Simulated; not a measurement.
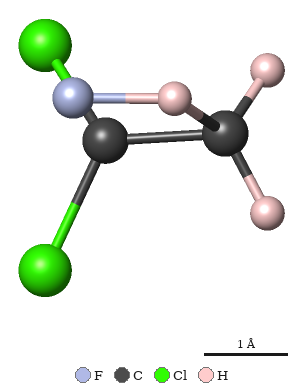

Starting structure of C₂H₃Cl₂F (coarse preliminary run). The picture is a ball-and-stick view, seen at a tilt.

The reaction that was planned forms F1–H8 and breaks F1–C2, C5–H8 (atoms numbered from 1 in input order).

Method: RKS PBE0-D4/def2-SVP.

Input
```yaml
crystal:
  periodic: [false, false, false]
  atoms:
    - {symbol: F, position_ang: [-0.628528, -0.976550, 1.089392]}
    - {symbol: C, position_ang: [-0.231210, -0.432099, -0.339164]}
    - {symbol: Cl, position_ang: [0.748825, -1.699493, -1.015529]}
    - {symbol: Cl, position_ang: [-1.753832, -0.246732, -1.158144]}
    - {symbol: C, position_ang: [0.438381, 0.773496, 0.178030]}
    - {symbol: H, position_ang: [1.523024, 0.788597, 0.028778]}
    - {symbol: H, position_ang: [-0.067275, 1.713373, -0.066487]}
    - {symbol: H, position_ang: [-0.029384, 0.079308, 1.283124]}
basis:
  gaussian: {orbitals: def2-SVP}
hamiltonian: {xc: pbe0, dispersion: d4}
saddle:
  f_tol: 0.04
  max_steps: 70
  order_check: false
  mode_guess:
    - [0.2358, 0.5142, 1.0620]
    - [0.2515, 0.3447, -0.9044]
    - [0.0000, 0.0000, 0.0000]
    - [0.0000, 0.0000, 0.0000]
    - [0.3374, 0.5007, -0.7971]
    - [0.0000, 0.0000, 0.0000]
    - [0.0000, 0.0000, 0.0000]
    - [-0.8248, -1.3596, 0.6395]
```

Question: Where does the saddle-point search end?

Answer: The largest move after the best rigid fit is that of F1, 0.20 Å. By element the largest moves are F 0.20 Å, C 0.16 Å, H 0.12 Å, Cl 0.01 Å. Near-neighbour distances that change, for instance: F1–C2 1.580 → 1.928 Å, C5–H8 1.386 → 1.324 Å, C2–C5 1.473 → 1.415 Å, C2–Cl3 1.739 → 1.709 Å. Among the angles between lasting bonds that change: H6–C5–H8 116.7° → 111.2°, C2–C5–H8 73.5° → 77.5°, H6–C5–H7 114.5° → 117.5°. The search converged after 10 steps with a largest force component of 0.00042 eV/Å and a curvature of −28.92 eV/Å² along the mode that it followed.

The structure at the end:

```xyz
8

F    -0.6501   -0.9917    1.2868
C    -0.1882   -0.3718   -0.4793
Cl    0.7426   -1.7000   -1.0170
Cl   -1.7505   -0.2523   -1.1609
C     0.4310    0.7536    0.1136
H     1.5231    0.7699    0.0923
H    -0.0902    1.7068   -0.0010
H    -0.0178    0.0853    1.1654
```

The end point in the same view:

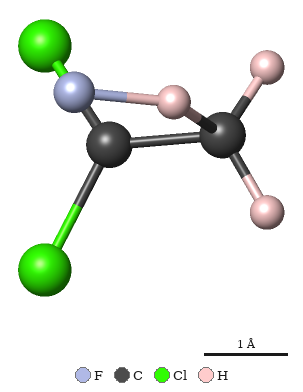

Run time: the run behind this (8 atoms in its input) needed 31 s on 4 threads (processor not recorded). The program was a development build.
